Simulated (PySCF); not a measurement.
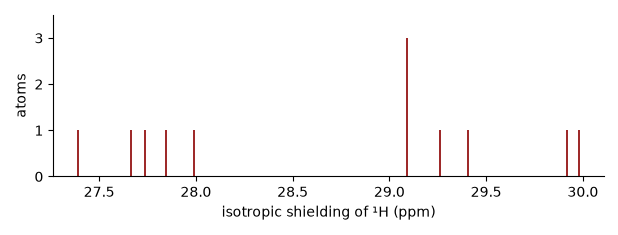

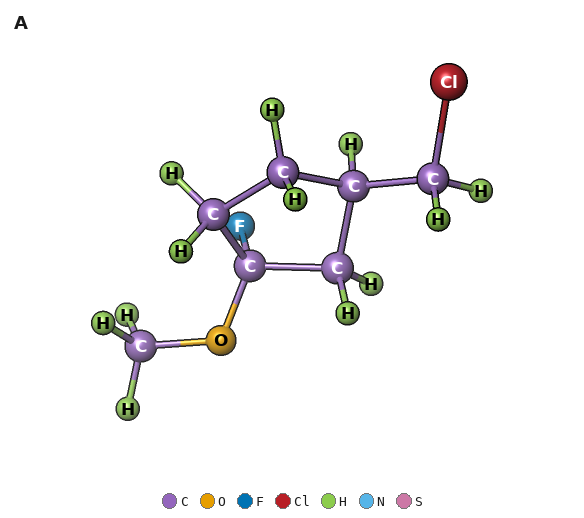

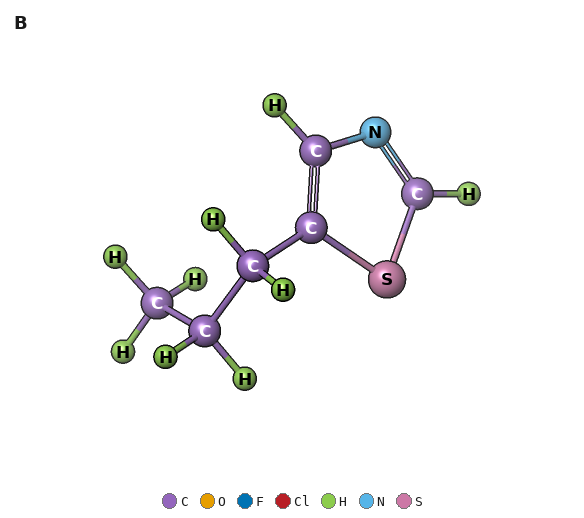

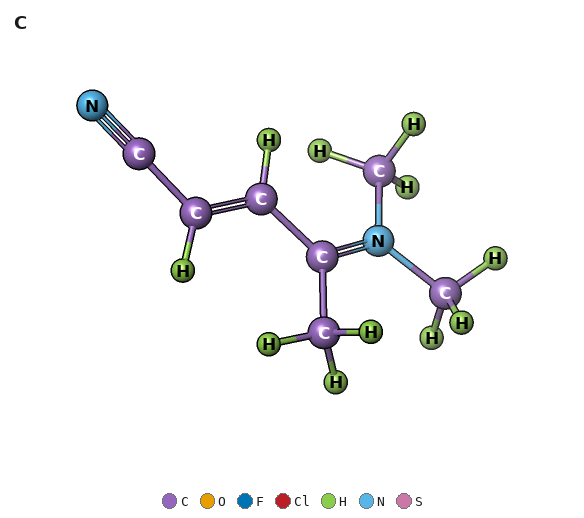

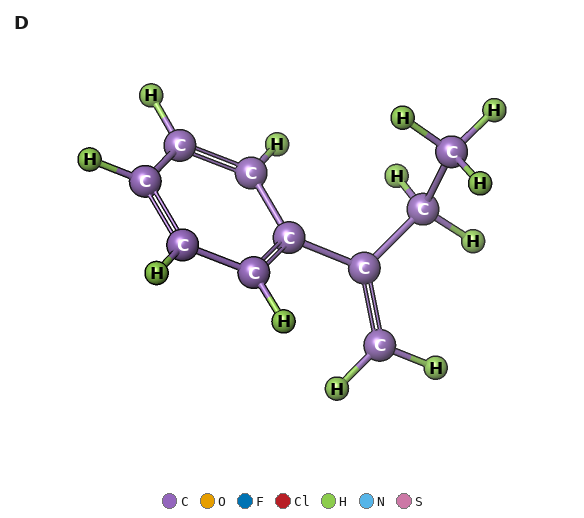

The sticks are computed shieldings of one of the molecules, for one fixed geometry (PBE0-D3(BJ)/def2-SVP) with near-equal lines merged to their mean. Low shielding means a high chemical shift. Method: GIAO PBE0/pcSseg-1 NMR shielding, non-relativistic, IEF-PCM acetonitrile (PySCF 2.14.0).

**Which molecule gives this pattern?**

A, `CO[C@@]1(F)CC[C@@H](CCl)C1`. Its 12 H atoms give lines at 27.39, 27.67, 27.74, 27.84, 27.99, 29.09 (3 atoms), 29.26, 29.41, 29.92, 29.98 ppm.

Run times: 4 timed runs behind this (PBE0/pcSseg-1 NMR shielding; inputs of 17 to 22 atoms) needed 80 s to 2.4 min of wall time each, on one thread (processor not recorded).
